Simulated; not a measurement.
**CHN: frequency calculation**

System: CHN.
Method: PBE0-DH/6-31G**, RKS.

The geometry was optimised with PBE0-DH/6-31G**.

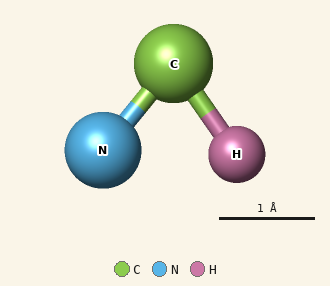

**Figure 1.** The structure as given in the input (ball-and-stick view, seen on its broad side).

The input:
```yaml
crystal:
  periodic: [false, false, false]
  atoms:
    - {symbol: C, position_ang: [0.194298, 0.115939, -0.605094]}
    - {symbol: N, position_ang: [0.115723, 0.730761, 0.406279]}
    - {symbol: H, position_ang: [-0.235906, -0.619493, 0.193366]}
basis:
  gaussian: {orbitals: 6-31G_st__st_.json}
hamiltonian: {xc: {name: PBE0-DH}}
phonons: {amplitude: 0.001, temperatures: {t_min: 200, t_max: 1000, t_step: 200}}
```

Launched with:
```bash
dft run molecule.yaml --threads 1 --pin off --max-ram 2610MiB --events-out events.jsonl --progress --plain --runs-dir runs
```

Log:
```
Functional definition: PBE0-DH
  name "PBE0-DH"
  parameter a = 1/2
  parameter c = 1/8
  exchange = (1 - a)*pbe_x + a*exact_x
  correlation = (1 - c)*pbe_c + c*(mp2_os + mp2_ss)
378 factors; integrals over basis functions are off by at most 3.2e-4 eV
mean field evaluation 1: about -2534.4425 eV, gradient 2.1e1 eV
mean field evaluation 2: about -2534.4427 eV, gradient 2.1e1 eV
mean field evaluation 4: about -2535.4258 eV, gradient 5.7e0 eV
mean field evaluation 8: about -2535.4980 eV, gradient 4.3e-2 eV
mean field evaluation 16: about -2535.4980 eV, gradient 1.4e-6 eV
mean field -2535.49801185 eV, -93.1778333133 hartree, gradient 1.4e-6 eV, S^2 0.000000; 0 other end points of the search recorded, 0 dependent functions left out
2 core orbitals not correlated: weight in the atoms' cores, before any rotation towards them, 1.000 or more for the frozen orbitals, at most 0.000 for the correlated occupied ones
reference -2535.49801802 eV, -93.1778335400 hartree; 5, 5 occupied and 28, 28 virtual orbitals, 378 factors
second order -9.93744927 eV of doubles, -0.00000000 eV of singles
the calculation of the forces begins
these checks for a lower state are left out or cut short: starts, cluster_reference, orbital_swaps, neighbouring_geometries, increment
378 factors; integrals over basis functions are off by at most 3.2e-4 eV
mean field -2535.49847646 eV, -93.1778503873 hartree, gradient 1.3e-6 eV, S^2 0.000000; 0 other end points of the search recorded, 0 dependent functions left out
[... from here on the field's lines of each further geometry are left out, up to the last ...]
2 core orbitals not correlated: weight in the atoms' cores, before any rotation towards them, 1.000 or more for the frozen orbitals, at most 0.000 for the correlated occupied ones
reference -2535.49791179 eV, -93.1778296360 hartree; 5, 5 occupied and 28, 28 virtual orbitals, 378 factors
second order -9.93829486 eV of doubles, -0.00000000 eV of singles
the calculation of the forces begins
these checks for a lower state are left out or cut short: starts, cluster_reference, orbital_swaps, neighbouring_geometries, increment
378 factors; integrals over basis functions are off by at most 3.2e-4 eV
mean field -2535.49811519 eV, -93.1778371110 hartree, gradient 7.0e-6 eV, S^2 0.000000; 0 other end points of the search recorded, 0 dependent functions left out
2 core orbitals not correlated: weight in the atoms' cores, before any rotation towards them, 1.000 or more for the frozen orbitals, at most 0.000 for the correlated occupied ones
reference -2535.49812136 eV, -93.1778373376 hartree; 5, 5 occupied and 28, 28 virtual orbitals, 378 factors
second order -9.93660447 eV of doubles, -0.00000000 eV of singles
the calculation of the forces begins
WARN: phonons: modes at or below zero, which the zero-point energy, F, S and C_V leave out: 1, the lowest at -1185.58 cm⁻¹. A minimum has none, and a first-order saddle one
Total energy: -2536.74019918 eV, -93.2234828556 hartree
Atom 0 at     0.194298     0.115939    -0.605094 Å, force    -0.001227     0.004990     0.010466 eV/Å
Atom 1 at     0.115723     0.730761     0.406279 Å, force     0.001265    -0.003813    -0.009253 eV/Å
Atom 2 at    -0.235906    -0.619493     0.193366 Å, force    -0.000038    -0.001177    -0.001213 eV/Å
Dipole moment:    -0.094944    -0.241206     0.085060 e Å
Vibrations: -1185.58 2118.75 2777.93 cm⁻¹, zero-point energy 0.303556 eV
```

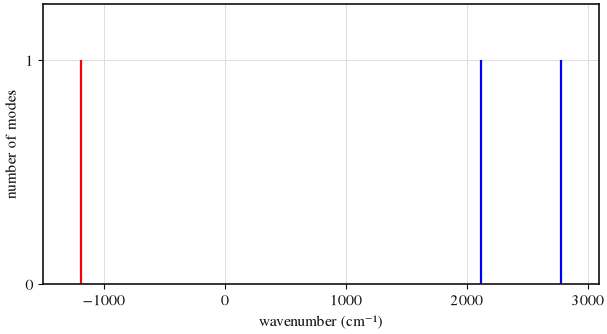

**Figure 2.** Harmonic vibrational wavenumbers from the force constants; neighbouring modes closer than 18 cm⁻¹ are counted in one stick, and imaginary ones are drawn at negative wavenumbers. 3 modes from 1186i to 2778 cm⁻¹, 1 imaginary beyond 8i (1186i cm⁻¹): a first-order saddle point, if the geometry is stationary.

Key numbers:

- outcome: converged
- total energy: −93.223483 hartree
- SCF energy: −93.177834 hartree
- basis functions: 35
- largest force: 0.012 eV/Å
- SCF solution under orbital rotations: stable
- zero-point energy: 0.011155 hartree
- dipole moment: 1.31 D
- wavenumbers, lowest and highest: 1186i and 2778 cm⁻¹
- hardware: 1 thread of Arm Neoverse V1, 24 GiB of memory available, shared host
- wall time: 12 s
- peak memory: 0.083 GiB
